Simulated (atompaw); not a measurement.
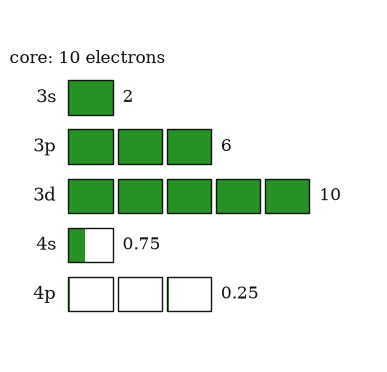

**Figure 1.** The valence shells of the reference configuration: a box for each of the 2l + 1 orbitals, shaded by the share of the shell that is filled, with the electron count at the right.

Pseudopotential generation for Cu

Copper (Cu, Z = 29), core [Ne], reference valence 3s2 3p6 3d10 4s0.75 4p0.25, valence charge 19. Level asked for: PAW (atompaw) potential, LDA (PW92), scalar-relativistic, made with atompaw 4.2.0.5.

## The input
```
Cu 29
LDA-PW scalarrelativistic loggrid 1500 logderivrange -10 5 376
4 4 3 0 0 0
4 0 0.75
4 1 0.25
0 0 0
c
c
v
v
c
v
v
v
2
1.25 0.95 0.95 1.05
n
n
y
0.45
n
custom polynom vanderbiltortho gaussian
3 1 troulliermartins
0.80
1.25
0.90
1.25
1.25
0.85
```

The lines that ask for output files, and the closing END, are left off the end of the input.

Hardware: 1 CPU thread, shared host.

Run as:
```bash
atompaw < Cu.input > Cu.log
```

## Log
```
 Completed calculations for Cu (AE)

 Exchange-correlation type: LDA, Perdew-Wang correlation

 Radial integration grid is logarithmic
 r0 =   2.8831811E-04 h =   8.3612251E-03   n =      1500 rmax =   8.0000000E+01

 Scalar relativistic calculation

 AEatom converged in  39 iterations
   nz     =  29.00
   delta  =       3.290674257266E-15

 All Electron Orbital energies:
  n  l      occupancy      energy
  1  0      2.0000000E+00 -6.4928275E+02
  2  0      2.0000000E+00 -7.7977512E+01
  3  0      2.0000000E+00 -8.4328629E+00
  4  0      7.5000000E-01 -3.8814059E-01
  2  1      6.0000000E+00 -6.7396335E+01
  3  1      6.0000000E+00 -5.3375145E+00
  4  1      2.5000000E-01 -8.3366911E-02
  3  2      1.0000000E+01 -4.3410085E-01

 Total energy
   Total                    :    -3304.45161153744266

 ---
 Completed calculations for Cu (SC)

 Exchange-correlation type: LDA, Perdew-Wang correlation

 Radial integration grid is logarithmic
 r0 =   2.8831811E-04 h =   8.3612251E-03   n =      1500 rmax =   8.0000000E+01

 Scalar relativistic calculation

 SCatom converged in   5 iterations
   nz     =  29.00
   delta  =       4.225630525367E-16

 Valence Electron Orbital energies:
  n  l      occupancy      energy
   3  0      2.0000000E+00 -8.4328629E+00
   4  0      7.5000000E-01 -3.8814059E-01
   3  1      6.0000000E+00 -5.3375145E+00
   4  1      2.5000000E-01 -8.3366913E-02
   3  2      1.0000000E+01 -4.3410085E-01

 Total energy
   Total                    :    -3304.45161152149421
   Valence                  :     -481.30920468733359

 PAW parameters:
       lmax =            2
         rc =    1.2539160165281618
        irc =         1003
   rc_shape =   0.95149388145802449
    rc_vloc =   0.95149388145802449
    rc_core =    1.0519458140030271
   Vloc: Norm-conserving Troullier-Martins with l= 3;e=   1.0000E+00
   Projector type: polynomial pseudization + Vanderbilt ortho.
   Gaussian compensation charge shape with gausstol =   1.0000E-04

 Number of basis functions     6
 No.   n  nodes  l      Energy         Cp coeff         Occ
  1    3    2    0   -0.8432863E+01  0.1429093E+01  0.2000000E+01
  2    4    3    0   -0.3881406E+00  0.2774080E+02  0.7500000E+00
  3    3    1    1   -0.5337514E+01  0.4996076E+00  0.6000000E+01
  4    4    2    1   -0.8336691E-01  0.1217403E+03  0.2500000E+00
  5    3    0    2   -0.4341008E+00 -0.1656906E+01  0.1000000E+02
  6  999    1    2    0.4500000E+00 -0.1429137E+00  0.0000000E+00

 Eigenvalues of overlap operator (in the basis of projectors):
    1       -2.05988983E-01
    2        7.76635555E-01
    3        8.30546926E-01
    4        6.03560870E+01
    5        1.07901449E+02
    6        7.29257212E+04

The overlap operator has at least one negative eigenvalue!
It might be not positive definite...
Program is stopping.
This probably means that your projectors are too similar
or that your PAW basis is incomplete.
Advice: try to change your input parameters (f.i. : reference energies).
```

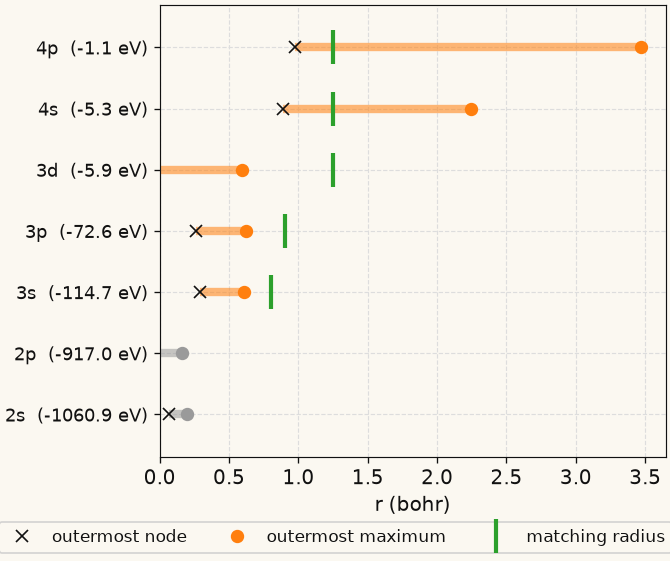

**Figure 2.** Outer shells of the all-electron reference atom: each bar runs from the outermost node (or the nucleus) to the outermost maximum of u(r); the tick is the radius chosen for the pseudo-wave. Shells without a tick have no pseudo-wave of their own. Levels, nodes and maxima are from ld1.x, scalar-relativistic.

- Radii against the shells: 3s: 0.80 bohr, outside the maximum; 3p: 0.90 bohr, outside the maximum; 3d: 1.25 bohr, outside the maximum; 4s: 1.25 bohr, between node and maximum; 4p: 1.25 bohr, between node and maximum.

## Outcome

| quantity | value |
| --- | --- |
| outcome | ended with an error |
| wall time | 4.7 s |

## What went wrong

The generator stopped with the message “atompaw: The overlap operator has at least one negative eigenvalue!”. In words: the overlap operator built from these waves and projectors is not positive definite.
